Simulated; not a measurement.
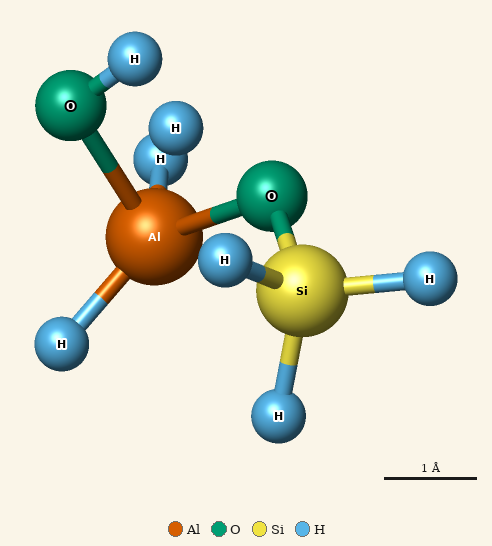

**Figure 1.** The input geometry (ball-and-stick view, seen at a tilt). Sticks mark near contacts.

**Geometry relaxation of AlSiH7O2**

AlSiH7O2, computed with RKS PBE0-D4/def2-SVP.

The input holds or restrains some coordinates. It belongs to a series of runs on one base structure; here: pulled along the bonds that form and break, towards end B.

## Input file
```yaml
crystal:
  periodic: [false, false, false]
  atoms:
    - { symbol: Al, position_ang: [0.0, 0.0, 0.0] }
    - { symbol: O, position_ang: [0.0, 0.0, 2.13] }
    - { symbol: Si, position_ang: [-1.3147, -0.4067, 3.0936] }
    - { symbol: H, position_ang: [-2.239, -1.2403, 2.3304] }
    - { symbol: H, position_ang: [-0.8506, -1.1432, 4.2657] }
    - { symbol: H, position_ang: [-1.9987, 0.8095, 3.5233] }
    - { symbol: H, position_ang: [1.351, 0.0, -0.78] }
    - { symbol: H, position_ang: [-1.351, 0.0, -0.78] }
    - { symbol: O, position_ang: [0.0932, 1.9717, 0.6559] }
    - { symbol: H, position_ang: [0.4919, 2.0, 1.5834] }
    - { symbol: H, position_ang: [0.0589, 1.2457, 1.7601] }
basis:
  gaussian: { orbitals: def2-SVP }
hamiltonian:
  xc: pbe0
  dispersion: d4
relax:
  f_tol: 0.15
  max_steps: 25
  restrain:
    - { distance: [0, 8], at: 1.78, k: 30.0 }
    - { distance: [10, 1], at: 1.01, k: 30.0 }
    - { distance: [0, 1], at: 2.98, k: 30.0 }
    - { distance: [10, 8], at: 2.21, k: 30.0 }
```

Command:
```bash
dft run input.yaml --threads 2 --pin off --max-ram 3072MiB --backend cpu --events-out ev --progress --plain --runs-dir out
```

## Output
```
The last accepted step is kept in [file] (removed where the run ends without a failure and the disk answers)
Engine: dft, x86_64-unknown-linux-gnu
Functional definition: PBE0
  parameter a = 0.25
  parameter kappa = 0.804
  parameter beta = 0.06672455060314922
  exchange = (1 - a)*pbe_x(kappa = kappa, mu = beta*pi^2/3) + a*exact_x
  correlation = pbe_c(beta = beta)
999 factors; integrals over basis functions are off by at most 3.8e-4 eV
mean field evaluation 1: about -18657.5648 eV, gradient 5.5e1 eV
mean field evaluation 2: about -18648.9704 eV, gradient 8.7e1 eV
mean field evaluation 4: about -18663.0189 eV, gradient 3.0e0 eV
mean field evaluation 8: about -18663.0379 eV, gradient 1.3e-2 eV
mean field -18663.03790362 eV, -685.8539926968 hartree, gradient 2.0e-5 eV, S^2 0.000000; 0 other end points of the search recorded, 0 dependent functions left out
the calculation of the forces begins
reference -18663.03793672 eV, -685.8539939132 hartree; 25, 25 occupied and 74, 74 virtual orbitals, 999 factors
relax step   1: F+E_penalty+E_count = -18663.21171776 eV  Δ(F+E_penalty+E_count) = +0.000e0 eV  max|allowed force component| = 4.700e0 eV/Å  E_restraint = 25.28602370 eV  max|allowed force component, restraints' pulls added| = 2.769e1 eV/Å  Δτ_max = 0.0000 Å  (23 SCF iters, accepted)
  distance Al 0 - O 8 = 2.0800 Å
  distance H 10 - O 1 = 1.3008 Å
  distance Al 0 - O 1 = 2.1300 Å
  distance H 10 - O 8 = 1.3219 Å
these checks for a lower state are left out or cut short: starts, cluster_reference, orbital_swaps, neighbouring_geometries, increment
999 factors; integrals over basis functions are off by at most 8.0e-4 eV
mean field evaluation 16: about -18663.5336 eV, gradient 9.5e-1 eV
mean field -18663.53556909 eV, -685.8722815654 hartree, gradient 1.9e-5 eV, S^2 0.000000; 0 other end points of the search recorded, 0 dependent functions left out
[... from here on the field's lines of each further geometry are left out, up to the last ...]
relax step   2: F+E_penalty+E_count = -18663.70694768 eV  Δ(F+E_penalty+E_count) = -4.952e-1 eV  max|allowed force component| = 4.020e0 eV/Å  E_restraint = 11.15687001 eV  max|allowed force component, restraints' pulls added| = 1.765e1 eV/Å  Δτ_max = 0.1954 Å  (28 SCF iters, accepted)
relax step   3: F+E_penalty+E_count = -18664.30076767 eV  Δ(F+E_penalty+E_count) = -5.938e-1 eV  max|allowed force component| = 4.192e0 eV/Å  E_restraint = 3.58442441 eV  max|allowed force component, restraints' pulls added| = 8.550e0 eV/Å  Δτ_max = 0.1948 Å  (29 SCF iters, accepted)
relax step   4: F+E_penalty+E_count = -18664.96485885 eV  Δ(F+E_penalty+E_count) = -6.641e-1 eV  max|allowed force component| = 1.905e0 eV/Å  E_restraint = 0.35261515 eV  max|allowed force component, restraints' pulls added| = 2.699e0 eV/Å  Δτ_max = 0.1948 Å  (28 SCF iters, accepted)
relax step   5: F+E_penalty+E_count = -18665.31215245 eV  Δ(F+E_penalty+E_count) = -3.473e-1 eV  max|allowed force component| = 1.713e0 eV/Å  E_restraint = 0.01196042 eV  max|allowed force component, restraints' pulls added| = 1.713e0 eV/Å  Δτ_max = 0.1944 Å  (27 SCF iters, accepted)
relax step   6: F+E_penalty+E_count = -18665.51956678 eV  Δ(F+E_penalty+E_count) = -2.074e-1 eV  max|allowed force component| = 1.211e0 eV/Å  E_restraint = 0.02186112 eV  max|allowed force component, restraints' pulls added| = 1.211e0 eV/Å  Δτ_max = 0.1948 Å  (27 SCF iters, accepted)
relax step   7: F+E_penalty+E_count = -18665.62449428 eV  Δ(F+E_penalty+E_count) = -1.049e-1 eV  max|allowed force component| = 8.001e-1 eV/Å  E_restraint = 0.01800797 eV  max|allowed force component, restraints' pulls added| = 7.841e-1 eV/Å  Δτ_max = 0.2000 Å  (26 SCF iters, accepted)
relax step   8: F+E_penalty+E_count = -18665.70664548 eV  Δ(F+E_penalty+E_count) = -8.215e-2 eV  max|allowed force component| = 8.253e-1 eV/Å  E_restraint = 0.01945996 eV  max|allowed force component, restraints' pulls added| = 6.353e-1 eV/Å  Δτ_max = 0.1949 Å  (27 SCF iters, accepted)
relax step   9: F+E_penalty+E_count = -18665.76338635 eV  Δ(F+E_penalty+E_count) = -5.674e-2 eV  max|allowed force component| = 7.677e-1 eV/Å  E_restraint = 0.01825150 eV  max|allowed force component, restraints' pulls added| = 2.924e-1 eV/Å  Δτ_max = 0.2000 Å  (26 SCF iters, accepted)
relax step  10: F+E_penalty+E_count = -18665.77893064 eV  Δ(F+E_penalty+E_count) = -1.554e-2 eV  max|allowed force component| = 7.768e-1 eV/Å  E_restraint = 0.01847180 eV  max|allowed force component, restraints' pulls added| = 1.787e-1 eV/Å  Δτ_max = 0.2000 Å  (26 SCF iters, accepted)
the calculation of the forces begins
reference -18665.63278302 eV, -685.9493527558 hartree; 25, 25 occupied and 74, 74 virtual orbitals, 999 factors
relax step  11: F+E_penalty+E_count = -18665.78490581 eV  Δ(F+E_penalty+E_count) = -5.975e-3 eV  max|allowed force component| = 7.415e-1 eV/Å  E_restraint = 0.01986587 eV  max|allowed force component, restraints' pulls added| = 9.833e-2 eV/Å  Δτ_max = 0.1076 Å  (23 SCF iters, accepted)
```

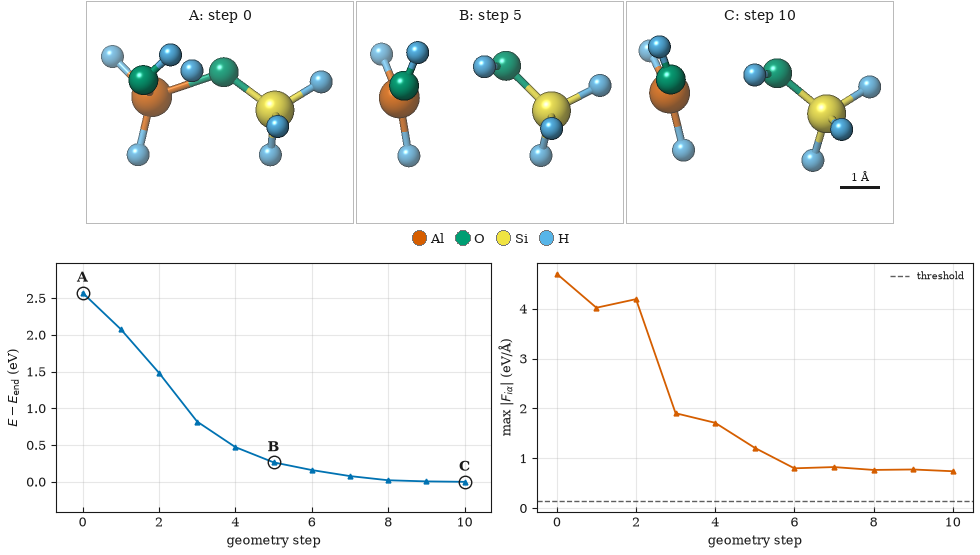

**Figure 2.** Frames of the restrained relaxation (ball-and-stick view, seen at an oblique angle) above the curves, on which the letters mark them (the first geometry is step 0 here and step 1 in the log).

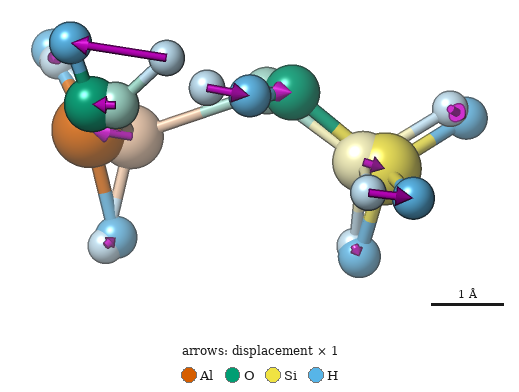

**Figure 3.** Start (faint) and end (solid) with the displacements as pink arrows, at true length (ball-and-stick view, seen at an oblique angle). The two geometries are laid on each other by the best rigid fit. The atom that moves furthest after the best rigid fit is H10 (1.35 Å). Largest moves by element: H 1.35 Å, Al 0.64 Å, O 0.45 Å, Si 0.32 Å. Among the contacts that change: Al1–O2 2.130 → 2.967 Å, Al1–O9 2.080 → 1.758 Å, O2–H11 1.301 → 0.985 Å, O9–H10 1.010 → 0.960 Å. New bonds form: O2–H11 (1.30 → 0.99 Å). Bonds break: Al1–O2 (2.13 → 2.97 Å). Among the angles that change: H7–Al1–O9 96.8° → 119.4°, H8–Al1–O9 101.3° → 113.8°, Al1–O9–H10 109.5° → 120.3°. After 10 geometry steps the energy has fallen by 2.573 eV. The largest force component goes from 4.7 to 0.74 eV/Å. (Atoms are counted from 1 in the order of the input.)

```
  distance Al 0 - O 8 = 1.7575 Å
  distance H 10 - O 1 = 0.9851 Å
  distance Al 0 - O 1 = 2.9667 Å
  distance H 10 - O 8 = 2.2052 Å
999 factors; integrals over basis functions are off by at most 1.3e-3 eV
mean field -18665.63274805 eV, -685.9493514705 hartree, gradient 3.3e-5 eV, S^2 0.000000; 1 other end points of the search recorded, 0 dependent functions left out
the calculation of the forces begins
reference -18665.63278302 eV, -685.9493527558 hartree; 25, 25 occupied and 74, 74 virtual orbitals, 999 factors
Total energy: -18665.78494079 eV, -685.9549444505 hartree
Atom 0 at     0.174434     0.474917    -0.394019 Å, force    -0.109375     0.518772     0.680042 eV/Å
Atom 1 at    -0.160130     0.120292     2.532392 Å, force     0.095126     0.741466    -0.576189 eV/Å
Atom 2 at    -1.471011    -0.544612     3.338193 Å, force    -0.001278     0.098328    -0.078082 eV/Å
Atom 3 at    -2.401284    -1.214466     2.379551 Å, force     0.004387    -0.003853     0.026217 eV/Å
Atom 4 at    -0.950311    -1.550452     4.305410 Å, force    -0.000548     0.007537    -0.012525 eV/Å
Atom 5 at    -2.210183     0.536593     4.057793 Å, force    -0.023915    -0.028149     0.042180 eV/Å
Atom 6 at     1.538463    -0.166302    -0.884379 Å, force     0.006490     0.012282     0.012042 eV/Å
Atom 7 at    -1.275469    -0.103044    -0.637440 Å, force     0.014473    -0.008725    -0.034063 eV/Å
Atom 8 at     0.188580     2.066416     0.351536 Å, force    -0.014996    -0.684999    -0.129557 eV/Å
Atom 9 at     1.014140     2.546149     0.454000 Å, force     0.023124     0.039582    -0.007136 eV/Å
Atom 10 at    -0.206230     1.071210     2.279363 Å, force     0.006512    -0.692242     0.077071 eV/Å
Dipole moment:     0.128377     0.192991     0.042382 e Å
```

## Trajectory as extended XYZ (Å, eV, eV/Å), 11 frames, from step=1 to step=11
```
11
Properties=species:S:1:pos:R:3:forces:R:3 step=1 energy=-18663.21172
Al    0.0000    0.0000    0.0000    0.3874   2.9094   1.6553
O     0.0000    0.0000    2.1300    0.0289   0.8703  -1.9850
Si   -1.3147   -0.4067    3.0936    0.3885  -0.0628  -0.0539
H    -2.2390   -1.2403    2.3304   -0.4149  -0.3848  -0.3559
H    -0.8506   -1.1432    4.2657    0.1942  -0.3055   0.4869
H    -1.9987    0.8095    3.5233   -0.2834   0.5654   0.1722
H     1.3510    0.0000   -0.7800    0.4556  -0.7761   0.1297
H    -1.3510    0.0000   -0.7800   -0.4831  -0.5651   0.2208
O     0.0932    1.9717    0.6559    0.0289  -1.6657   1.8842
H     0.4919    2.0000    1.5834    2.3798   4.1149  -1.8948
H     0.0589    1.2457    1.7601   -2.6819  -4.7000  -0.2595
11
Properties=species:S:1:pos:R:3:forces:R:3 step=2 energy=-18663.70695
Al    0.0082    0.1097   -0.1373    0.3676   3.5119   1.8163
O     0.0237    0.0278    2.2788    0.8132   2.4812  -2.8675
Si   -1.3315   -0.4130    3.1140   -0.3361  -0.0590   0.6636
H    -2.2430   -1.2452    2.3247   -0.2678  -0.3003  -0.3762
H    -0.8503   -1.1487    4.2756    0.0317  -0.4172   0.5646
H    -2.0043    0.8167    3.5270   -0.4094   0.4582   0.2067
H     1.3696   -0.0097   -0.7884    0.9954  -0.9270  -0.2586
H    -1.3674   -0.0065   -0.7856   -0.8738  -0.6526  -0.0363
O     0.1080    1.9742    0.5463    0.6276  -1.8693   3.1629
H     0.4951    2.0247    1.5323    0.1132   1.7944  -3.7281
H     0.0327    1.1067    1.8948   -1.0614  -4.0204   0.8527
11
Properties=species:S:1:pos:R:3:forces:R:3 step=3 energy=-18664.30077
Al    0.0137    0.2205   -0.2475    0.3442   3.5230   1.5360
O     0.0400    0.0511    2.3869    1.2305   0.7544  -2.0426
Si   -1.3421   -0.4149    3.1287   -0.8045  -0.2644   1.0351
H    -2.2446   -1.2482    2.3198   -0.1376  -0.2044  -0.3671
H    -0.8514   -1.1548    4.2835   -0.0967  -0.4648   0.5799
H    -2.0111    0.8220    3.5300   -0.4774   0.4001   0.2133
H     1.3871   -0.0239   -0.7946    1.1641  -1.0191  -0.4035
H    -1.3821   -0.0166   -0.7877   -0.9649  -0.6684  -0.1293
O     0.1312    1.9814    0.4555    0.6357  -1.7138   3.4125
H     0.4803    2.0365    1.4625   -0.5112   0.9396  -4.1924
H     0.0200    0.9835    2.0452   -0.3822  -1.2822   0.3581
11
Properties=species:S:1:pos:R:3:forces:R:3 step=4 energy=-18664.96486
Al    0.0268    0.3803   -0.3580    0.2323   1.9054   0.8403
O     0.0626    0.0090    2.5019    1.2098   0.4435  -1.6190
Si   -1.3657   -0.4321    3.1670   -0.7471  -0.3343   0.8618
H    -2.2479   -1.2536    2.3101   -0.0773  -0.1040  -0.2247
H    -0.8638   -1.1786    4.3119   -0.3288  -0.5194   0.6849
H    -2.0286    0.8294    3.5383   -0.4209   0.2156   0.1868
H     1.4239   -0.0634   -0.8074    0.5338  -0.6923  -0.2649
H    -1.4075   -0.0386   -0.7874   -0.3205  -0.3168  -0.0212
O     0.1540    2.0045    0.3970   -0.3710  -1.1726   0.5676
H     0.4634    2.0597    1.3172    0.2877   0.7124  -1.0133
H     0.0237    0.9200    2.1917    0.0020  -0.1375   0.0019
11
Properties=species:S:1:pos:R:3:forces:R:3 step=5 energy=-18665.31215
Al    0.0545    0.4914   -0.4297    0.0066   0.4654   0.6244
O     0.0680   -0.0469    2.4949    0.5455   1.5967  -1.2687
Si   -1.3672   -0.4606    3.2168   -0.4630  -0.1912   0.3421
H    -2.2557   -1.2546    2.3223    0.0224  -0.0662  -0.0181
H    -0.9341   -1.2424    4.3903   -0.2741  -0.1999   0.3095
H    -2.0628    0.8101    3.5678   -0.1126  -0.0157   0.1616
H     1.4513   -0.1379   -0.8281   -0.0437  -0.0674  -0.0473
H    -1.3932   -0.0730   -0.7729    0.1424   0.0427  -0.0569
O     0.0642    2.0631    0.3656    0.5534  -0.6096   1.4371
H     0.5753    2.1764    1.2092   -0.4125   0.2912  -1.7127
H     0.0408    0.9111    2.2462    0.0356  -1.2459   0.2290
11
Properties=species:S:1:pos:R:3:forces:R:3 step=6 energy=-18665.51957
Al    0.0597    0.4972   -0.4222   -0.0781   0.5581   0.6693
O     0.0667   -0.0516    2.4912    0.0617   0.8577  -0.7276
Si   -1.3729   -0.4784    3.2387   -0.1281  -0.0459   0.1230
H    -2.2534   -1.2695    2.3311    0.0367  -0.0508   0.0071
H    -0.9879   -1.2727    4.4303   -0.1571  -0.0923   0.1261
H    -2.0797    0.7867    3.6047   -0.0433  -0.0606   0.1073
H     1.4471   -0.1374   -0.8383    0.0284  -0.0010   0.0045
H    -1.3715   -0.0685   -0.7919    0.0339   0.0186  -0.0540
O     0.0089    2.0619    0.3952    0.7962  -0.6478   0.9428
H     0.6880    2.2682    1.0796   -0.5838   0.0718  -1.2108
H     0.0359    0.9007    2.2640    0.0336  -0.6079   0.0122
11
Properties=species:S:1:pos:R:3:forces:R:3 step=7 energy=-18665.62449
Al    0.0767    0.4830   -0.4446    0.0137   0.6204   0.7862
O    -0.0074    0.0750    2.4926   -0.2286   0.8001  -0.4386
Si   -1.3886   -0.5001    3.2687    0.0493   0.0679   0.0798
H    -2.2493   -1.2860    2.3380    0.0310  -0.0321  -0.0093
H    -0.9406   -1.3573    4.4005   -0.0839  -0.0264   0.0144
H    -2.1601    0.6879    3.7574   -0.0031  -0.1115   0.0525
H     1.4500   -0.1854   -0.8546    0.0212  -0.0339  -0.0138
H    -1.3679   -0.0464   -0.8066    0.0069   0.0181  -0.0519
O     0.0908    2.0490    0.3651    0.4791  -0.5561   0.4721
H     0.8375    2.2791    0.9501   -0.3863   0.0027  -0.7841
H    -0.1001    1.0379    2.3159    0.1007  -0.7492  -0.1073
11
Properties=species:S:1:pos:R:3:forces:R:3 step=8 energy=-18665.70664
Al    0.0793    0.4921   -0.4152   -0.0017   0.5240   0.5961
O    -0.0200    0.0503    2.5189   -0.2471   0.8253  -0.5209
Si   -1.4051   -0.5181    3.2902    0.0863   0.0250   0.0409
H    -2.2511   -1.3087    2.3505   -0.0143  -0.0230   0.0003
H    -0.9671   -1.3774    4.4225   -0.0615  -0.0365   0.0329
H    -2.1780    0.6652    3.7820   -0.0280  -0.0829   0.0396
H     1.4483   -0.1753   -0.8430    0.0319  -0.0222   0.0173
H    -1.3632   -0.0284   -0.7984    0.0011   0.0135   0.0158
O     0.0972    2.0619    0.3766    0.6121  -0.4579   0.3912
H     0.9209    2.3709    0.7998   -0.5633  -0.1169  -0.5473
H    -0.1204    1.0042    2.2984    0.1844  -0.6484  -0.0659
11
Properties=species:S:1:pos:R:3:forces:R:3 step=9 energy=-18665.76339
Al    0.1181    0.4980   -0.4178   -0.1055   0.4971   0.7100
O    -0.0865    0.0800    2.5142   -0.1268   0.7677  -0.4911
Si   -1.4303   -0.5364    3.3155    0.0270   0.0242  -0.0149
H    -2.3004   -1.3044    2.3762   -0.0004   0.0036   0.0022
H    -0.9643   -1.4470    4.3994    0.0123   0.0191  -0.0225
H    -2.2104    0.5998    3.8948   -0.0189  -0.0365   0.0257
H     1.4781   -0.1878   -0.8472    0.0279   0.0099  -0.0128
H    -1.3398   -0.0323   -0.7334    0.0478   0.0237  -0.0198
O     0.1473    2.0738    0.3631    0.2624  -0.5802   0.0217
H     0.9917    2.4582    0.6343   -0.2307  -0.0472  -0.1962
H    -0.1625    1.0346    2.2834    0.1050  -0.6813  -0.0023
11
Properties=species:S:1:pos:R:3:forces:R:3 step=10 energy=-18665.77893
Al    0.1464    0.4976   -0.3977    0.0395   0.5510   0.6829
O    -0.1465    0.1169    2.5301   -0.1628   0.7768  -0.5755
Si   -1.4556   -0.5530    3.3397   -0.0019  -0.0116   0.0156
H    -2.3400   -1.3010    2.3975   -0.0096   0.0005  -0.0005
H    -0.9250   -1.4941    4.3647    0.0045  -0.0013  -0.0128
H    -2.2547    0.5247    4.0029    0.0236  -0.0204  -0.0110
H     1.4954   -0.1996   -0.8521   -0.0070   0.0044  -0.0109
H    -1.3181   -0.0196   -0.6841   -0.0022   0.0052  -0.0003
O     0.2263    2.0827    0.3617    0.0653  -0.6216  -0.1691
H     1.0759    2.5275    0.4667   -0.1787  -0.0903  -0.0015
H    -0.2630    1.0548    2.2530    0.2294  -0.5928   0.0832
11
Properties=species:S:1:pos:R:3:forces:R:3 step=11 energy=-18665.78491
Al    0.1744    0.4749   -0.3940   -0.1094   0.5188   0.6800
O    -0.1601    0.1203    2.5324    0.0951   0.7415  -0.5762
Si   -1.4710   -0.5446    3.3382   -0.0013   0.0983  -0.0781
H    -2.4013   -1.2145    2.3796    0.0044  -0.0039   0.0262
H    -0.9503   -1.5505    4.3054   -0.0005   0.0075  -0.0125
H    -2.2102    0.5366    4.0578   -0.0239  -0.0281   0.0422
H     1.5385   -0.1663   -0.8844    0.0065   0.0123   0.0120
H    -1.2755   -0.1030   -0.6374    0.0145  -0.0087  -0.0341
O     0.1886    2.0664    0.3515   -0.0150  -0.6850  -0.1296
H     1.0141    2.5461    0.4540    0.0231   0.0396  -0.0071
H    -0.2062    1.0712    2.2794    0.0065  -0.6922   0.0771
```

## Results in brief

- outcome: converged under the restraints of the input
- total energy: −18665.7849 eV
- mean-field energy: −18665.6328 eV
- largest force (length of the vector) at the end, held atoms and coordinates included: 0.944 eV/Å
- hardware: 2 threads of Intel Xeon (Granite Rapids), 32 GiB of memory available, shared host
- wall time: 17 s (CPU time 31 s)
- peak memory: 0.23 GiB
